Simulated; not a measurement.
# arsenene bilayer: electron bands

Arsenene bilayer, with a = 3.569 Å in the plane. The bands below were computed with PBE (a plane-wave cutoff of 420 eV and 18 × 18 × 1 k-points). Zero is the top of the valence band.

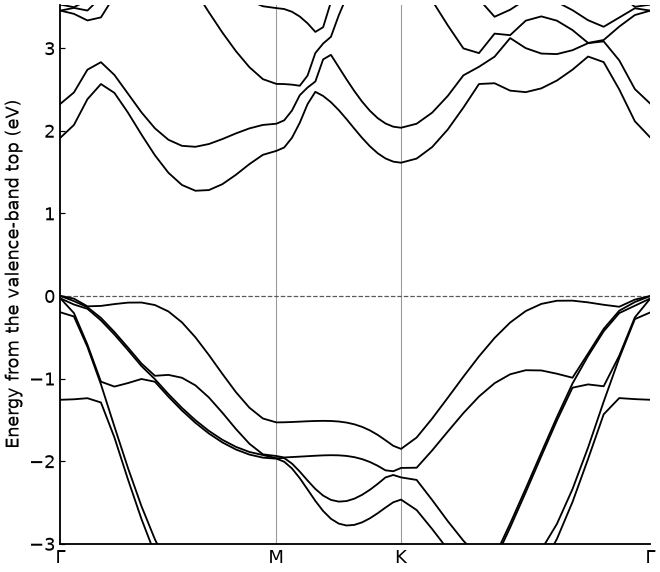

On the lines shown, the highest filled state is at Γ, the lowest empty one between M and Γ (about 37 % of the way from M). That makes an indirect gap of 1.27 eV. Vertical transitions start at 1.66 eV, between M and Γ (about 44 % of the way from M). PBE as a rule gives too small a gap, so the measured one is probably larger. Spin–orbit coupling isn't included.

| point | highest filled (eV) | lowest empty (eV) | difference (eV) |
| --- | --- | --- | --- |
| Γ | 0.00 | 1.92 | 1.92 |
| M | −1.53 | 1.76 | 3.29 |
| K | −1.85 | 1.61 | 3.46 |

Measured cost: 22 s on 4 threads of Arm Neoverse V2, shared host (SCF, bands and DOS, PBE-D3(BJ), As, 4 atoms, k-mesh 18×18×1, cutoff 420 eV).
